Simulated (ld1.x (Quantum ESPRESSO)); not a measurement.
**A PAW potential for Fe, from input to tests**

Do these settings give a usable potential? It is generated, then checked for transferability, scattering, ghosts and hardness.

Program: ld1.x (Quantum ESPRESSO) 7.5. Reference atom: LDA (PW92), scalar-relativistic, spherical and spin-unpolarised. All values are calculated.

## 1. The atom and the settings

Typed settings, in words:

| Item | Value |
| --- | --- |
| element | iron (Fe, Z = 26) |
| type | PAW |
| frozen core | [Ne] |
| valence charge | 16 |
| reference configuration | 3s2 3p6 3d6 4s2 4p0 |
| partial waves | 3s (bound): rcut 1.25, rcutus 1.40 bohr; 4s (bound): rcut 1.25, rcutus 1.40 bohr; 3p (bound): rcut 1.20, rcutus 1.35 bohr; 4p (bound, empty): rcut 1.20, rcutus 1.35 bohr; 3d (bound): rcut 0.85, rcutus 0.95 bohr; 3d channel at -0.25 Ry: rcut 0.85, rcutus 0.95 bohr |
| local potential | all-electron potential smoothed inside 1.00 bohr (lloc = -1) |
| core correction | a·sin(br)/r model core, default radius (core density twice the valence density) |
| augmentation charge | PSQ, inside the norm-conserving radii |

The nodes and maxima of the atom's own shells, from an earlier all-electron run, set the scale for the radii.

All-electron outer shells of the reference configuration (LDA (PW92), scalar-relativistic, ld1.x):

```
shell  level (eV)  outermost node (bohr)  outermost maximum (bohr)
   2s     -817.89                   0.08                      0.22
   2p     -697.99                      –                      0.18
   3s      -93.51                   0.33                      0.70
   3p      -59.93                   0.30                      0.72
   3d       -7.75                      –                      0.71
   4s       -5.48                   1.01                      2.38
   4p       -1.43                   1.10                      3.29
```

## 2. Generation

Contents of Fe.in:

```
 &input
   title='Fe', zed=26., rel=1, dft='PW', iswitch=3,
   config='[Ar] 3d6 4s2 4p0',
   nld=3, rlderiv=1.55, eminld=-9.0, emaxld=5.0, deld=0.04
 /
 &inputp
   pseudotype=3, lpaw=.true., tm=.true., lloc=-1, rcloc=1.00,
   nlcc=.true.,
   which_augfun='PSQ', rmatch_augfun_nc=.true.,
   file_pseudopw='Fe.UPF', file_wfcaegen='ae.wfc', file_wfcncgen='nc.wfc', file_beta='beta', file_chi='chi', file_wfcusgen='us.wfc'
 /
6
3S  1  0   2.00   0.00  1.25  1.40  0.0
4S  2  0   2.00   0.00  1.25  1.40  0.0
3P  2  1   6.00   0.00  1.20  1.35  0.0
4P  3  1   0.00   0.00  1.20  1.35  0.0
3D  3  2   6.00   0.00  0.85  0.95  0.0
3D  3  2   0.00  -0.25  0.85  0.95  0.0
 &test
   configts(1)='3s2 3p6 3d6 4s2 4p0'
 /
```

Run with:

```bash
$ ld1.x < Fe.in > Fe.out
```

What the program wrote to Fe.out (without the banner and most projector matrices):

```text
     Program LD1 v.7.5
     --------------------------- All-electron run ----------------------------

     Fe
     scalar relativistic calculation

     atomic number is 26.00
     dft =PW   lsd =0 sic =0 latt =0  beta=0.20 tr2=1.0E-14
     Exchange-correlation= PW
                           (   1   4   0   0   0   0   0)
     mesh =1191 r(mesh) = 101.18024 a.u. xmin = -7.00 dx = 0.01250
     1 Ry =  13.60569312 eV, c = 137.03599908

     n l     nl                  e(Ry)          e(Ha)          e(eV)
     1 0     1S 1( 2.00)      -513.2605      -256.6303     -6983.2652
     2 0     2S 1( 2.00)       -60.1138       -30.0569      -817.8904
     2 1     2P 1( 6.00)       -51.3013       -25.6506      -697.9892
     3 0     3S 1( 2.00)        -6.8732        -3.4366       -93.5146
     3 1     3P 1( 6.00)        -4.4048        -2.2024       -59.9300
     3 2     3D 1( 6.00)        -0.5698        -0.2849        -7.7526
     4 0     4S 1( 2.00)        -0.4029        -0.2015        -5.4821
     4 1     4P 1( 0.00)        -0.1052        -0.0526        -1.4310

     final scf error:  5.1E-15 reached in  33 iterations

     Etot =   -2540.377840 Ry,   -1270.188920 Ha,  -34563.601314 eV

     Ekin =    2569.555480 Ry,    1284.777740 Ha,   34960.583322 eV
     Encl =   -6079.346568 Ry,   -3039.673284 Ha,  -82713.723791 eV
     Eh   =    1075.891391 Ry,     537.945695 Ha,   14638.248093 eV
     Exc  =    -106.478143 Ry,     -53.239072 Ha,   -1448.708939 eV

     normalization and overlap integrals

     s(1S/1S) =  1.000000  <r> =   0.0586  <r2> =    0.0046  r(max) =   0.0385
     s(2S/2S) =  1.000000  <r> =   0.2676  <r2> =    0.0845  r(max) =   0.2241
     s(2P/2P) =  1.000000  <r> =   0.2358  <r2> =    0.0684  r(max) =   0.1790
     s(3S/3S) =  1.000000  <r> =   0.8122  <r2> =    0.7625  r(max) =   0.6990
     s(3P/3P) =  1.000000  <r> =   0.8587  <r2> =    0.8715  r(max) =   0.7167
     s(3D/3D) =  1.000000  <r> =   1.1405  <r2> =    1.7623  r(max) =   0.7078
     s(4S/4S) =  1.000000  <r> =   2.9638  <r2> =   10.2297  r(max) =   2.3795
     s(4P/4P) =  1.000000  <r> =   4.3300  <r2> =   22.5228  r(max) =   3.2933

     ------------------------ End of All-electron run ------------------------

     --------------------- Generating PAW atomic setup --------------------

      Generating local potential from pseudized AE potential:
      Matching radius rcloc =   1.0000

      Local pseudo, rcloc= 0.992 Estimated cut-off energy=    25.12 Ry

      Computing core charge for nlcc:

       r > 0.39 : true rho core
       r < 0.39 : rho core = a sin(br)/r    a=  47.27  b=   6.70

      Integrated core pseudo-charge :   3.75
      Wfc-us  3S rcutus= 1.408  Estimated cut-off energy=    27.59 Ry
      Wfc-us  4S rcutus= 1.408  Estimated cut-off energy=    56.72 Ry
      Wfc-us  3P rcutus= 1.339  Estimated cut-off energy=    46.56 Ry
      Wfc-us  4P rcutus= 1.339  Estimated cut-off energy=    85.51 Ry
      Wfc-us  3D rcutus= 0.944  Estimated cut-off energy=   126.73 Ry
      Wfc-us  3D rcutus= 0.944  Estimated cut-off energy=   127.72 Ry

     Required augmentation: PSQ   radius:    1.400000

     Q pseudized with Bessel functions
     Expected ecutrho=     799.1575 due to l1=  0   l2=  0

     Estimated PAW energy = -324.015216 Ryd

     The PAW screened D coefficients
     8.57546     5.53346     0.00000     0.00000     0.00000     0.00000
     5.53346     2.62394     0.00000     0.00000     0.00000     0.00000
     0.00000     0.00000    -0.43811     0.47122     0.00000     0.00000
     0.00000     0.00000     0.47122     0.09496     0.00000     0.00000
     0.00000     0.00000     0.00000     0.00000    -1.92165    -1.39400
     0.00000     0.00000     0.00000     0.00000    -1.39400    -1.01089

     The PAW descreened D coefficients (US)
     5.34693    -0.42489     0.00000     0.00000     0.00000     0.00000
    -0.42489     3.39089     0.00000     0.00000     0.00000     0.00000
     0.00000     0.00000     4.86209     0.10780     0.00000     0.00000
     0.00000     0.00000     0.10780    -0.45543     0.00000     0.00000
     0.00000     0.00000     0.00000     0.00000     1.52904     1.14585
     0.00000     0.00000     0.00000     0.00000     1.14585     0.85877

     ------------------- End of pseudopotential generation -------------------

     [... the all-electron block is printed once more ...]


     Computing logarithmic derivative in   1.54600
     Computing logarithmic derivative in   1.54600
     Computing the partial wave expansion
     R is outside the sphere for l=    0 j= 0.00
     R is outside the sphere for l=    0 j= 0.00
     R is outside the sphere for l=    1 j= 0.00
     R is outside the sphere for l=    1 j= 0.00
     R is outside the sphere for l=    2 j= 0.00
     R is outside the sphere for l=    2 j= 0.00

     ---------------------- Testing the pseudopotential ----------------------

     Fe
     scalar relativistic calculation

     atomic number is 26.00   valence charge is 16.00
     dft = SLA  PW   NOGX NOGC   lsd =0 sic =0 latt =0  beta=0.20 tr2=1.0E-14
     mesh =1191 r(mesh) = 101.18024 xmin = -7.00 dx = 0.01250

     n l     nl             e AE (Ry)        e PS (Ry)    De AE-PS (Ry)
     1 0     3S   1( 2.00)       -6.87320       -6.87308       -0.00012
     2 1     3P   1( 6.00)       -4.40477       -4.40466       -0.00012
     3 2     3D   1( 6.00)       -0.56980       -0.56970       -0.00010
     2 0     4S   1( 2.00)       -0.40293       -0.40295        0.00003
     3 1     4P   1( 0.00)       -0.10518       -0.10515       -0.00003

     eps = 6.2E-15  iter = 12

     Etot =   -2540.377840 Ry,   -1270.188920 Ha,  -34563.601314 eV
     Etotps =  -324.015182 Ry,    -162.007591 Ha,   -4408.451133 eV

     Ekin =     281.283142 Ry,     140.641571 Ha,    3827.052111 eV
     Encl =    -709.687003 Ry,    -354.843501 Ha,   -9655.783571 eV
     Ehrt =     210.867289 Ry,     105.433645 Ha,    2868.995626 eV
     Ecxc =    -106.478611 Ry,     -53.239305 Ha,   -1448.715299 eV
     (Ecc =     -12.291792 Ry,      -6.145896 Ha,    -167.238346 eV)

     ---------------------- End of pseudopotential test ----------------------
```

Wall time 2 s (1 thread of Neoverse-V1, shared host). This counts the later configuration tests of the new file too.

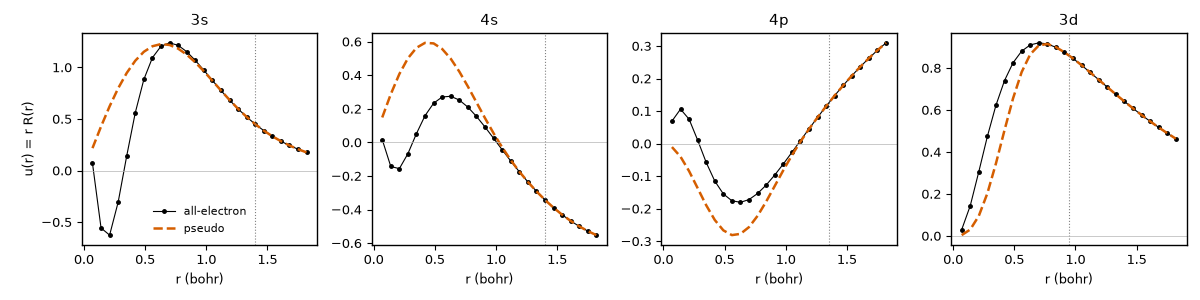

All-electron and pseudo partial waves (3s, 4s, 4p, 3d), with the matching radii dotted. The curves join 26 sampled radii, too few to resolve the innermost nodes.

## 3. Transferability test

Contents of Fe.test.in:

```
 &input
   title='Fe', zed=26., rel=1, dft='PW', iswitch=2,
   config='[Ar] 3d6 4s2 4p0'
 /
 &test
   file_pseudo='Fe.UPF', nconf=10,
   configts(1)='3s2 3p6 3d6 4s2 4p0',
   configts(2)='3s2 3p6 3d6 4s1 4p0',
   configts(3)='3s2 3p6 3d6 4s0 4p0',
   configts(4)='3s2 3p6 3d5 4s0 4p0',
   configts(5)='3s2 3p6 3d7 4s0 4p0',
   configts(6)='3s2 3p6 3d6 4s1.5 4p0',
   configts(7)='3s2 3p6 3d4 4s0 4p0',
   configts(8)='3s2 3p5 3d6 4s2 4p0',
   configts(9)='3s2 3p6 3d6 4s2 4p0', lsdts(9)=1,
   configts(10)='3s2 3p6 3d6 4s1 4p0', lsdts(10)=1
 /
```

Run with:

```bash
$ ld1.x < Fe.test.in > Fe.test.out
```

Fe.test.out, the pseudopotential blocks:

```text
     ---------------------- Testing the pseudopotential ----------------------

     Fe
     scalar relativistic calculation

     atomic number is 26.00   valence charge is 16.00
     dft =SLA  PW   NOGX NOGC   lsd =0 sic =0 latt =0  beta=0.20 tr2=1.0E-14
     mesh =1191 r(mesh) = 101.18024 xmin = -7.00 dx = 0.01250

     n l     nl             e AE (Ry)        e PS (Ry)    De AE-PS (Ry)
     1 0     3S   1( 2.00)       -6.87320       -6.87308       -0.00012
     2 1     3P   1( 6.00)       -4.40477       -4.40466       -0.00012
     3 2     3D   1( 6.00)       -0.56980       -0.56970       -0.00010
     2 0     4S   1( 2.00)       -0.40293       -0.40295        0.00003
     3 1     4P   1( 0.00)       -0.10518       -0.10515       -0.00003

     eps = 6.2E-15  iter = 12

     Etot =   -2540.377841 Ry,   -1270.188920 Ha,  -34563.601314 eV
     Etotps =  -324.015182 Ry,    -162.007591 Ha,   -4408.451133 eV

     Ekin =     281.283142 Ry,     140.641571 Ha,    3827.052111 eV
     Encl =    -709.687003 Ry,    -354.843501 Ha,   -9655.783571 eV
     Ehrt =     210.867289 Ry,     105.433645 Ha,    2868.995626 eV
     Ecxc =    -106.478611 Ry,     -53.239305 Ha,   -1448.715299 eV
     (Ecc =     -12.291792 Ry,      -6.145896 Ha,    -167.238346 eV)

     ---------------------- End of pseudopotential test ----------------------

     ---------------------- Testing the pseudopotential ----------------------

     Fe
     scalar relativistic calculation

     atomic number is 26.00   valence charge is 16.00
     dft =SLA  PW   NOGX NOGC   lsd =0 sic =0 latt =0  beta=0.20 tr2=1.0E-14
     mesh =1191 r(mesh) = 101.18024 xmin = -7.00 dx = 0.01250

     n l     nl             e AE (Ry)        e PS (Ry)    De AE-PS (Ry)
     1 0     3S   1( 2.00)       -7.50567       -7.51319        0.00752  !
     2 1     3P   1( 6.00)       -5.03793       -5.04633        0.00840  !
     3 2     3D   1( 6.00)       -1.19609       -1.20300        0.00691  !
     2 0     4S   1( 1.00)       -0.92806       -0.91920       -0.00886  !
     3 1     4P   1( 0.00)       -0.55426       -0.55673        0.00247

     eps = 8.8E-15  iter = 20

     Etot =   -2539.718263 Ry,   -1269.859131 Ha,  -34554.627305 eV
     Etotps =  -323.359801 Ry,    -161.679901 Ha,   -4399.534226 eV
     dEtot_ae =       0.659578 Ry
     dEtot_ps =       0.655381 Ry,   Delta E=       0.004197 Ry

     Ekin =     278.997285 Ry,     139.498643 Ha,    3795.951446 eV
     Encl =    -697.379312 Ry,    -348.689656 Ha,   -9488.328907 eV
     Ehrt =     201.051819 Ry,     100.525910 Ha,    2735.449355 eV
     Ecxc =    -106.029594 Ry,     -53.014797 Ha,   -1442.606120 eV
     (Ecc =     -12.291792 Ry,      -6.145896 Ha,    -167.238346 eV)

     ---------------------- End of pseudopotential test ----------------------

     ---------------------- Testing the pseudopotential ----------------------

     Fe
     scalar relativistic calculation

     atomic number is 26.00   valence charge is 16.00
     dft =SLA  PW   NOGX NOGC   lsd =0 sic =0 latt =0  beta=0.20 tr2=1.0E-14
     mesh =1191 r(mesh) = 101.18024 xmin = -7.00 dx = 0.01250

     n l     nl             e AE (Ry)        e PS (Ry)    De AE-PS (Ry)
     1 0     3S   1( 2.00)       -8.23579       -8.23859        0.00280
     2 1     3P   1( 6.00)       -5.76831       -5.77402        0.00571  !
     3 2     3D   1( 6.00)       -1.91355       -1.91684        0.00329
     2 0     4S   1( 0.00)       -1.49630       -1.47160       -0.02470  !
     3 1     4P   1( 0.00)       -1.05230       -1.05275        0.00045

     eps = 5.5E-15  iter = 14

     Etot =   -2538.506608 Ry,   -1269.253304 Ha,  -34538.141892 eV
     Etotps =  -322.164297 Ry,    -161.082148 Ha,   -4383.268555 eV
     dEtot_ae =       1.871233 Ry
     dEtot_ps =       1.850885 Ry,   Delta E=       0.020348 Ry

     Ekin =     276.549853 Ry,     138.274926 Ha,    3762.652429 eV
     Encl =    -683.684412 Ry,    -341.842206 Ha,   -9302.000303 eV
     Ehrt =     190.558217 Ry,      95.279108 Ha,    2592.676621 eV
     Ecxc =    -105.587954 Ry,     -52.793977 Ha,   -1436.597301 eV
     (Ecc =     -12.291792 Ry,      -6.145896 Ha,    -167.238346 eV)

     ---------------------- End of pseudopotential test ----------------------

     ---------------------- Testing the pseudopotential ----------------------

     Fe
     scalar relativistic calculation

     atomic number is 26.00   valence charge is 16.00
     dft =SLA  PW   NOGX NOGC   lsd =0 sic =0 latt =0  beta=0.20 tr2=1.0E-14
     mesh =1191 r(mesh) = 101.18024 xmin = -7.00 dx = 0.01250

     n l     nl             e AE (Ry)        e PS (Ry)    De AE-PS (Ry)
     1 0     3S   1( 2.00)       -9.60750       -9.61091        0.00341
     2 1     3P   1( 6.00)       -7.12236       -7.12784        0.00548  !
     3 2     3D   1( 5.00)       -3.19850       -3.20316        0.00466
     2 0     4S   1( 0.00)       -2.30262       -2.26939       -0.03323  !
     3 1     4P   1( 0.00)       -1.76739       -1.76980        0.00241

     eps = 1.4E-15  iter = 15

     Etot =   -2535.968450 Ry,   -1267.984225 Ha,  -34503.608501 eV
     Etotps =  -319.621971 Ry,    -159.810985 Ha,   -4348.678451 eV
     dEtot_ae =       4.409390 Ry
     dEtot_ps =       4.393211 Ry,   Delta E=       0.016179 Ry

     Ekin =     274.805798 Ry,     137.402899 Ha,    3738.923350 eV
     Encl =    -662.294510 Ry,    -331.147255 Ha,   -9010.975861 eV
     Ehrt =     172.254826 Ry,      86.127413 Ha,    2343.646303 eV
     Ecxc =    -104.388084 Ry,     -52.194042 Ha,   -1420.272242 eV
     (Ecc =     -12.291792 Ry,      -6.145896 Ha,    -167.238346 eV)

     ---------------------- End of pseudopotential test ----------------------

     ---------------------- Testing the pseudopotential ----------------------

     Fe
     scalar relativistic calculation

     atomic number is 26.00   valence charge is 16.00
     dft =SLA  PW   NOGX NOGC   lsd =0 sic =0 latt =0  beta=0.20 tr2=1.0E-14
     mesh =1191 r(mesh) = 101.18024 xmin = -7.00 dx = 0.01250

     n l     nl             e AE (Ry)        e PS (Ry)    De AE-PS (Ry)
     1 0     3S   1( 2.00)       -7.11164       -7.11263        0.00099
     2 1     3P   1( 6.00)       -4.65525       -4.65961        0.00436
     3 2     3D   1( 7.00)       -0.86755       -0.86871        0.00116
     2 0     4S   1( 0.00)       -0.80982       -0.79297       -0.01685  !
     3 1     4P   1( 0.00)       -0.46726       -0.46683       -0.00043

     eps = 9.2E-15  iter = 21

     Etot =   -2539.874786 Ry,   -1269.937393 Ha,  -34556.756915 eV
     Etotps =  -323.534733 Ry,    -161.767366 Ha,   -4401.914285 eV
     dEtot_ae =       0.503054 Ry
     dEtot_ps =       0.480449 Ry,   Delta E=       0.022605 Ry

     Ekin =     277.470871 Ry,     138.735435 Ha,    3775.183519 eV
     Encl =    -701.087185 Ry,    -350.543593 Ha,   -9538.777093 eV
     Ehrt =     206.576183 Ry,     103.288091 Ha,    2810.612151 eV
     Ecxc =    -106.494601 Ry,     -53.247301 Ha,   -1448.932862 eV
     (Ecc =     -12.291792 Ry,      -6.145896 Ha,    -167.238346 eV)

     ---------------------- End of pseudopotential test ----------------------

     ---------------------- Testing the pseudopotential ----------------------

     Fe
     scalar relativistic calculation

     atomic number is 26.00   valence charge is 16.00
     dft =SLA  PW   NOGX NOGC   lsd =0 sic =0 latt =0  beta=0.20 tr2=1.0E-14
     mesh =1191 r(mesh) = 101.18024 xmin = -7.00 dx = 0.01250

     n l     nl             e AE (Ry)        e PS (Ry)    De AE-PS (Ry)
     1 0     3S   1( 2.00)       -7.17524       -7.18085        0.00561  !
     2 1     3P   1( 6.00)       -4.70720       -4.71312        0.00593  !
     3 2     3D   1( 6.00)       -0.86947       -0.87454        0.00507  !
     2 0     4S   1( 1.50)       -0.65671       -0.65300       -0.00371
     3 1     4P   1( 0.00)       -0.31863       -0.32033        0.00170

     eps = 7.0E-15  iter = 26

     Etot =   -2540.113801 Ry,   -1270.056900 Ha,  -34560.008870 eV
     Etotps =  -323.752146 Ry,    -161.876073 Ha,   -4404.872346 eV
     dEtot_ae =       0.264040 Ry
     dEtot_ps =       0.263036 Ry,   Delta E=       0.001004 Ry

     Ekin =     280.134906 Ry,     140.067453 Ha,    3811.429566 eV
     Encl =    -703.708956 Ry,    -351.854478 Ha,   -9574.448106 eV
     Ehrt =     206.078121 Ry,     103.039061 Ha,    2803.835676 eV
     Ecxc =    -106.256217 Ry,     -53.128109 Ha,   -1445.689481 eV
     (Ecc =     -12.291792 Ry,      -6.145896 Ha,    -167.238346 eV)

     ---------------------- End of pseudopotential test ----------------------

     ---------------------- Testing the pseudopotential ----------------------

     Fe
     scalar relativistic calculation

     atomic number is 26.00   valence charge is 16.00
     dft =SLA  PW   NOGX NOGC   lsd =0 sic =0 latt =0  beta=0.20 tr2=1.0E-14
     mesh =1191 r(mesh) = 101.18024 xmin = -7.00 dx = 0.01250

     n l     nl             e AE (Ry)        e PS (Ry)    De AE-PS (Ry)
     1 0     3S   1( 2.00)      -11.16945      -11.17137        0.00192
     2 1     3P   1( 6.00)       -8.66261       -8.66549        0.00287
     3 2     3D   1( 4.00)       -4.67943       -4.68350        0.00406
     2 0     4S   1( 0.00)       -3.21029       -3.17116       -0.03913  !
     3 1     4P   1( 0.00)       -2.59350       -2.59946        0.00596  !

     eps = 5.6E-15  iter = 11

     Etot =   -2532.044695 Ry,   -1266.022348 Ha,  -34450.223100 eV
     Etotps =  -315.693472 Ry,    -157.846736 Ha,   -4295.228496 eV
     dEtot_ae =       8.333145 Ry
     dEtot_ps =       8.321710 Ry,   Delta E=       0.011435 Ry

     Ekin =     272.047457 Ry,     136.023729 Ha,    3701.394215 eV
     Encl =    -637.602517 Ry,    -318.801258 Ha,   -8675.024177 eV
     Ehrt =     152.816686 Ry,      76.408343 Ha,    2079.176927 eV
     Ecxc =    -102.955098 Ry,     -51.477549 Ha,   -1400.775462 eV
     (Ecc =     -12.291792 Ry,      -6.145896 Ha,    -167.238346 eV)

     ---------------------- End of pseudopotential test ----------------------
```

3 tests gave no usable energy difference (3s2 3p5 3d6 4s2 4p0); the test run stopped with "negative rho".

Excitation and ionisation energies from 3s2 3p6 3d6 4s2 4p0, with the error of the potential.

| valence configuration | charge | ΔE all-electron (eV) | error AE − PS (meV) |
| --- | --- | --- | --- |
| 3s2 3p6 3d6 4s1 4p0 | +1 | 8.974 | +57 |
| 3s2 3p6 3d6 4s0 4p0 | +2 | 25.459 | +277 |
| 3s2 3p6 3d5 4s0 4p0 | +3 | 59.993 | +220 |
| 3s2 3p6 3d7 4s0 4p0 | +1 | 6.844 | +308 |
| 3s2 3p6 3d6 4s1.5 4p0 | +0.5 | 3.592 | +14 |
| 3s2 3p6 3d4 4s0 4p0 | +4 | 113.378 | +156 |

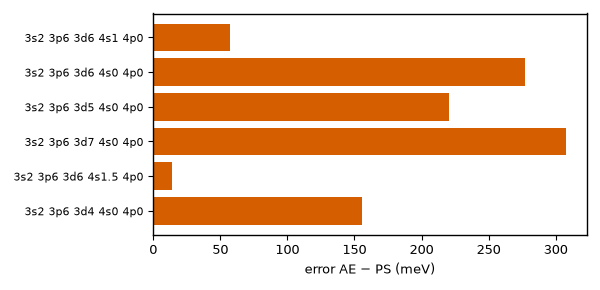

Error of the potential in each test configuration.

## 4. Scattering by logarithmic derivatives

Taken from the files of the generation run. The phase is arctan(r·u′/u) with u = r·R, unwrapped, with energies in Ry. A pole is an energy at which the radial function vanishes at the test radius. The pseudo phase is shifted by a multiple of π to meet the all-electron one at the reference energy. Levels narrower than the energy grid can be missing from the poles. Left out: p, where the overlap operator is not positive , so their phases aren't trusted. The last column is the largest difference on the grid between −1 and +1 Ry.

| channel | radius (bohr) | reference (Ry) | poles AE | poles PS | window around the reference with phases within 0.05 rad (Ry) | largest difference near zero (rad) |
| --- | --- | --- | --- | --- | --- | --- |
| s | 1.55 | -0.40 | -6.33 | -6.33 | the whole range | 0.000 |
| d | 1.55 | -0.57 | 0.61 | 0.61 | the whole range | 0.000 |

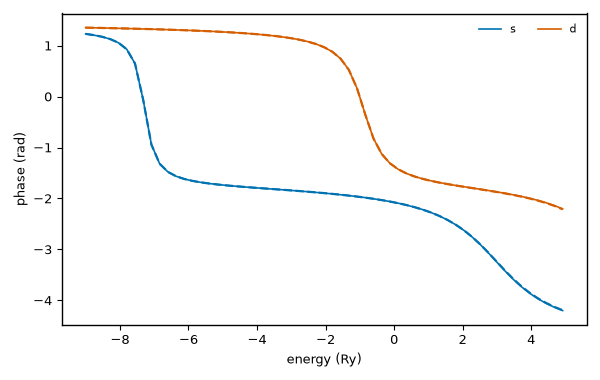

Phases by channel: all-electron solid, pseudo dashed.

## 5. Plane-wave convergence, by spherical Bessel functions

This step uses the generator's waves and projectors in a separate script. Basis: spherical Bessel functions vanishing at 20 bohr, q² up to the cutoff; potential fixed at the reference.

No cutoffs are read. The overlap operator is not positive in p (lowest eigenvalue -0.526), so the test is not defined there. The ghost test is not conclusive.

## 6. Results

| quantity | value |
| --- | --- |
| cutoffs | not determined |
| bound ghosts | not determined |
| largest test error (AE − PS) | +308 meV, for 3s2 3p6 3d7 4s0 4p0 (3 tests unsolved) |
| largest phase difference near zero energy, channels read | 0.000 rad |
| lowest eigenvalue of the overlap (Bessel basis) | -0.526 (p) |
| density cutoff estimated by the generator | 799 Ry |

What this shows: The overlap operator is not positive definite in p, so a plane-wave run would break down once the basis is large enough. By total energies transferability is poor: the largest error is 308 meV on 6.8 eV, for 3s2 3p6 3d7 4s0 4p0. The test run broke off, so later configurations gave nothing; the verdict rests on few tests. No cutoffs are read. Ghosts could not be judged. Near zero energy the phases of the channels with partial waves that could be evaluated agree within 0.001 rad.
